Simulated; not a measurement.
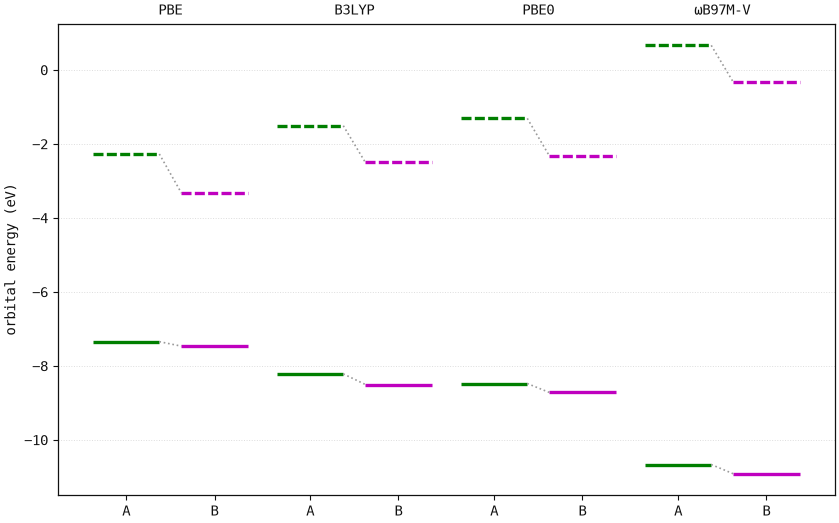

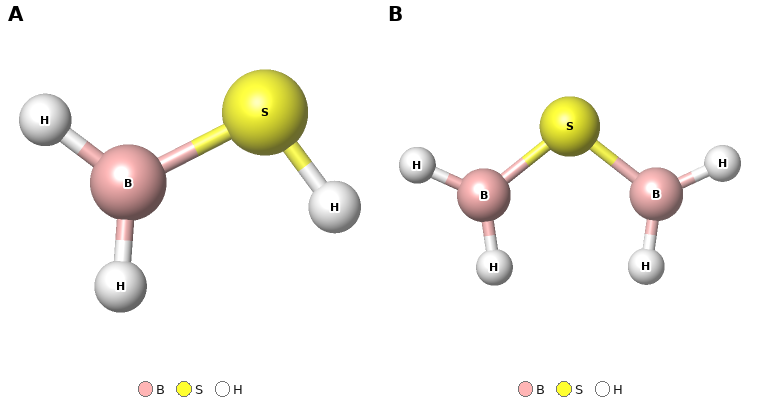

One change: A, BH₃S (SMILES BS), becomes B, B₂H₄S (SMILES BSB). H on S is replaced by BH₂. HOMO (solid) and LUMO (dashed) computed in def2-TZVPP at PBE0-D4/def2-TZVP geometries, both minima by their frequencies, gas phase. Empty levels above zero depend strongly on the basis.

What does the change do to HOMO and LUMO?

Answer. PBE: the HOMO falls by 0.12 eV, the LUMO falls by 1.06 eV, and the separation goes from 5.07 to 4.14 eV. B3LYP: the HOMO falls by 0.29 eV, the LUMO falls by 0.99 eV, and the separation goes from 6.71 to 6.00 eV. PBE0: the HOMO falls by 0.24 eV, the LUMO falls by 1.01 eV, and the separation goes from 7.17 to 6.40 eV. ωB97M-V: the HOMO falls by 0.25 eV, the LUMO falls by 1.00 eV, and the separation goes from 11.33 to 10.59 eV.

Do the functionals agree on the effect?

Answer. They agree on the direction for both levels; the HOMO shift lies between −0.29 and −0.12 eV and the LUMO shift between −1.06 and −0.99 eV, while the separations themselves differ by up to 6.4 eV between functionals.
